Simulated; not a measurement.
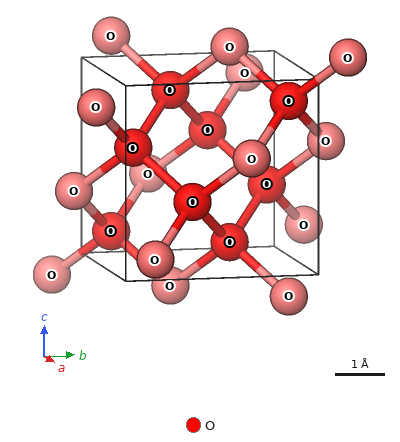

Figure 1. The structure as given in the input (ball-and-stick view of the cell 4 times as large as that of the calculation, set on its symmetry axes, seen slightly off an axis; neighbours outside the cell are drawn fainter). Near neighbours in the crystal (not all of them lie inside the picture): O has 4 O at 1.75 Å.

# Geometry relaxation of O

- system: O (Fd-3m, 2 atoms in the cell)
- method: DFT, PBE, all-electron LAPW, scalar-relativistic, no spin polarisation

It belongs to a series of runs on one base structure; here: diamond relaxed under pressure, LAPW.

**Input file**
```yaml
crystal:
  lattice:
    - [0.0, 2.0191851024, 2.0191851024]
    - [2.0191851024, 0.0, 2.0191851024]
    - [2.0191851024, 2.0191851024, 0.0]
  atoms:
    - { symbol: O, position: [-0.125, -0.125, -0.125] }
    - { symbol: O, position: [0.125, 0.125, 0.125] }
kpoints:
  mp_grid: { grid: [15, 15, 15] }
scf:
  occupations: { method: fermi_dirac, width: 0.08 }
hamiltonian:
  xc: pbe
  pseudopotentials: { kind: all_electron, lapw: { basis_error: 0.0005 } }
output:
  forces: true
  stress: true
  eigenvalues: true
relax:
  f_tol: 0.005
  max_steps: 12
  cell: { p_target: 54.0, stress_tol: 0.03 }
```

Hardware: 1 thread of Intel Xeon (Sapphire Rapids), 64 GiB of memory available, shared host.

Launch command:
```bash
dft run input.yaml --threads 1 --pin off --max-ram 3584MiB --backend cpu --events-out ev --progress --plain --runs-dir out
```

**Output**
```
The last accepted step is kept in [file] (removed where the run ends without a failure and the disk answers)
LAPW: plane waves up to 11.525 Å⁻¹, error target 5.0e-4 eV per atom; small_component_spin mean_spin; O in spheres of 0.848 Å, 8 of its electrons in bands, Dirac shells [] (how accurate: hamiltonian.pseudopotentials.lapw.basis_error, Limitations)
Engine: dft, x86_64-unknown-linux-gnu
Pseudopotentials: kind: all_electron
Pseudopotential: O, LAPW, valence charge 8, lapw/all_electron/scalar/gaussian/O, Koelling and Harmon's equation, gaussian nucleus
Functional definition: PBE
  parameter kappa = 0.804
  parameter beta = 0.06672455060314922
  exchange = pbe_x(kappa = kappa, mu = beta*pi^2/3)
  correlation = pbe_c(beta = beta)
Crystal: 2 atoms, lattice volume = 16.465 Å³
Basis set: ecut = 506.0878272160116 eV, 411 PW (Γ), exchange–correlation at level 2
Bands: 12, of which v1, the nominal top of the filled ones, is band 8 counted from 1 (7 counted from 0)
Symmetry: 48 space group operations
Space group: Fd-3m (ITA 227), of the structure as read, at distance tolerance 2.5e-5 Å
k-points: 120 of 3375
Non-local potential: O, projectors of the file, none
Initial density: superposition of atomic densities (chi_scale 0.1, normalization cell)
Initial wavefunctions: plane waves of lowest kinetic energy (no species holds an atomic orbital)
Functional: x = pbe(κ = 0.804, μ = 0.2195149727645171), c = pbe(β = 0.06672455060314922)
iter 1 solved again at ethr=3.60e-4 eV; its pass at ethr=1.00e-1 eV (dr2=5.76e-2 eV) is discarded
SCF iter   1: F=—  HF=-4087.365598 eV  |F-HF|=—  |Δ(HF+E_count)|=         —  Δρ=1.96e-2  dr2=5.77e-2  ethr=3.60e-4  ⟨swp⟩=2.1  Hψ=10022  notcnv=0
preconditioner: auto → LDOS  [metal: Δε(μ)=0.025 eV  Ē_g=17.815 eV  σ=0.080 eV  W_gap=0.08  n_scr=8 (ndim 8)  ℏωp=31.7 eV  f_vac=0.017  D(μ)=1.38/eV (n_scr^D=14)  β→1.0]
iter 2 solved again at ethr=2.34e-5 eV; its pass at ethr=3.60e-4 eV (dr2=3.75e-3 eV) is discarded
SCF iter   2: F=—  HF=-4087.333768 eV  |F-HF|=—  |Δ(HF+E_count)|=   3.18e-2  Δρ=5.97e-3  dr2=3.75e-3  ethr=2.34e-5  ⟨swp⟩=2.0  Hψ=7516  notcnv=0
SCF iter   3: F=—  HF=-4087.334868 eV  |F-HF|=—  |Δ(HF+E_count)|=   1.10e-3  Δρ=3.13e-4  dr2=6.31e-6  ethr=2.34e-5  ⟨swp⟩=2.0  Hψ=4156  notcnv=0
SCF iter   4: F=—  HF=-4087.334873 eV  |F-HF|=—  |Δ(HF+E_count)|=   4.83e-6  Δρ=3.27e-5  dr2=1.02e-7  ethr=3.94e-8  ⟨swp⟩=3.0  Hψ=4915  notcnv=0
SCF iter   5: F=-4087.334874 eV  HF=-4087.334874 eV  |F-HF|=9.81e-9  |Δ(HF+E_count)|=   2.54e-7  Δρ=5.67e-6  dr2=3.63e-9  ethr=6.35e-10  ⟨swp⟩=3.0  Hψ=4942  notcnv=0
SCF 1 converged in 5 iterations: F = -4087.334874 eV  dr2 = 3.63e-9
relax step   1: F+E_penalty+E_count = -4087.33487352 eV  Δ(F+E_penalty+E_count) = +0.000e0 eV  max|allowed force component| = 2.544e-17 eV/Å  Δτ_max = 0.0000 Å  P = +53.984 GPa  Ω = 16.465 Å³  (5 SCF iters, accepted)
Initial density: handed on by an earlier stage of this run
Initial wavefunctions: those handed on with the density
iter 1 solved again at ethr=2.27e-11 eV; its pass at ethr=1.00e-1 eV (dr2=3.63e-9 eV) is discarded
SCF iter   1: F=—  HF=-4087.334871 eV  |F-HF|=—  |Δ(HF+E_count)|=         —  Δρ=5.59e-6  dr2=3.63e-9  ethr=2.27e-11  ⟨swp⟩=4.5  Hψ=7568  notcnv=0
preconditioner: auto → LDOS  [metal: Δε(μ)=0.016 eV  Ē_g=17.743 eV  σ=0.080 eV  W_gap=0.05  n_scr=8 (ndim 8)  ℏωp=31.7 eV  f_vac=0.061  D(μ)=1.37/eV (n_scr^D=14)  β→1.0]
iter 2 solved again at ethr=1.39e-12 eV; its pass at ethr=2.27e-11 eV (dr2=2.22e-10 eV) is discarded
SCF iter   2: F=-4087.334874 eV  HF=-4087.334874 eV  |F-HF|=1.90e-10  |Δ(HF+E_count)|=   2.53e-6  Δρ=1.14e-6  dr2=2.22e-10  ethr=2.90e-12 (applied; sched 1.39e-12)  ⟨swp⟩=2.0  Hψ=7908  notcnv=0
SCF 2 converged in 2 iterations: F = -4087.334874 eV  dr2 = 2.22e-10
relax step   2: F+E_penalty+E_count = -4087.33487352 eV  Δ(F+E_penalty+E_count) = -2.347e-9 eV  max|allowed force component| = 5.551e-17 eV/Å  Δτ_max = 0.0000 Å  P = +53.983 GPa  Ω = 16.465 Å³  stress off target by 1.66e-2 GPa  SCF on the basis re-selected at this cell (its energy is not comparable with the rows above)  (2 SCF iters)
basis re-selected at this cell: Δ(F+E_penalty+E_count) = -2.347e-9 eV, ΔP = -0.000 GPa vs the last step (what re-selecting the basis moved, after the strain that the cell walked since its last selection, with what the two solves' SCF thresholds leave and, on support functions, any second-order correction that the steps lacked; it is no measure of the basis error at this ecutwfc). This SCF's stress stands 1.66e-2 GPa from its target on what of the cell is left free (relax.cell.stress_tol is 3.00e-2 GPa) and its largest allowed force component is 5.55e-17 eV/Å (relax.f_tol is 5.00e-3 eV/Å): within both
SCF converged after 2 iterations
Free energy (F): -4087.334874 eV
Harris-Foulkes:  -4087.334874 eV  (|F-HF|=1.90e-10)
Internal energy: -4087.306232 eV  (E = F + TS)
E sigma→0 (E₀):  -4087.320553 eV
Entropy (-TS):   -0.028642 eV (-14.321 meV/atom)
Fermi energy:    6.630635 eV
--- Per-component energies (eV) ---
  E_band       = -2045.466888
  E_kinetic    = 4097.406228
  E_xc         = -458.129825
  E_electrostatic = -7726.582634  (all electrons and nuclei)
  E_smearing   = -0.028642  (= −TS)
  E_closure    = 0.000000  (closes the sum)
  E_atoms      = -4081.807007  (free atoms, spherical and without spin; not in F)
  Σ components = -4087.334874   (vs F -4087.334874, Δ=0.00e0)
  Basis errors (estimates in eV, not in F): energy 2.0e-4 per atom: plane waves 2.0e-4 (1.2e-4 summed), levels above the bands 5.3e-112, relativity 6.2e-8, radial functions 2.0e-6, core shells 0.0e0; eigenvalues (radial functions only) 1.5e-4; not estimated: angular momenta, meshes, grids; target (lapw.basis_error) 5.0e-4; muffin-tin radii O 0.848 Å
--- Forces (eV/Å), atoms counted from 1 ---
  atom   1  O     -0.00000000    -0.00000000    -0.00000000
  atom   2  O      0.00000000    -0.00000000    -0.00000000
  max |Σ_I F_I| component: 8.56e-17 eV/Å
--- Stress (GPa, compression-positive) ---
       53.983418      -0.000000      -0.000000
       -0.000000      53.983418      -0.000000
       -0.000000      -0.000000      53.983418
  P = ⅓ Tr σ = 53.9834 GPa (539.834 kbar)
--- Band table (eV; the first three rows and the last of 120) ---
  k-point 0: bands = ["-502.1264", "-502.1264", "-17.7941", "-5.9097", "1.5020", "1.5020", "1.5020", "5.5335", "5.5335", "5.5335", "17.1977", "31.8884"]
  k-point 1: bands = ["-502.1264", "-502.1264", "-17.7228", "-6.1060", "1.4245", "1.4245", "1.4823", "5.6245", "5.6256", "5.6256", "17.3697", "30.5884"]
  k-point 2: bands = ["-502.1264", "-502.1264", "-17.5118", "-6.6499", "1.2230", "1.2230", "1.3935", "5.8665", "5.8665", "5.9160", "17.8327", "29.4833"]
  k-point 119: bands = ["-502.1264", "-502.1264", "-13.3318", "-12.6411", "-2.0175", "-1.5824", "4.7393", "5.4141", "8.4589", "8.5251", "20.3065", "20.7427"]
--- Relaxed structure (1 steps of the walk, 1 accepted, 1 SCFs on fresh bases) ---
  F+E_penalty+E_count = -4087.33487352 eV   max|allowed force component| = 5.551e-17 eV/Å   (the final SCF, on the basis selected at the relaxed cell)
  cell:  # Å, volume = 16.4649 Å³
    - [0.0, 2.0191851024, 2.0191851024]
    - [2.0191851024, 0.0, 2.0191851024]
    - [2.0191851024, 2.0191851024, 0.0]
  atoms:
    - { symbol: O, position: [-0.12499999999999999, -0.12499999999999999, -0.12499999999999999] }
    - { symbol: O, position: [0.12499999999999999, 0.12499999999999999, 0.12499999999999999] }
```

**Trajectory as extended XYZ (Å, eV, eV/Å), 2 frames, from step=1 to step=2**
```
2
Lattice="0.0000 2.0192 2.0192 2.0192 0.0000 2.0192 2.0192 2.0192 0.0000" Properties=species:S:1:pos:R:3:forces:R:3 step=1 energy=-4087.33487 pressure_GPa=53.98
O    -0.5048   -0.5048   -0.5048    0.0000   0.0000   0.0000
O     0.5048    0.5048    0.5048    0.0000   0.0000   0.0000
2
Lattice="0.0000 2.0192 2.0192 2.0192 0.0000 2.0192 2.0192 2.0192 0.0000" Properties=species:S:1:pos:R:3:forces:R:3 step=2 energy=-4087.33487 pressure_GPa=53.98
O    -0.5048   -0.5048   -0.5048    0.0000   0.0000   0.0000
O     0.5048    0.5048    0.5048    0.0000   0.0000   0.0000
```

**Key numbers**

```tsv
quantity	value
outcome	converged
space group (tolerance 0.01 Å)	Fd-3m (227)
electrons in bands (core shells apart)	16
free energy	−4087.3349 eV
Fermi energy	6.631 eV
pressure	53.98 GPa
final volume	16.46 Å³
largest force (length of the vector) at the end	under 0.001 eV/Å
final cell	a = 2.856 Å, b = 2.856 Å, c = 2.856 Å, α = 60.00°, β = 60.00°, γ = 60.00°
wall time	15 s
peak memory	0.4 GiB
```

**Remarks**

The cell was relaxed to the target pressure of the input; what is minimised is then the enthalpy E + pV.
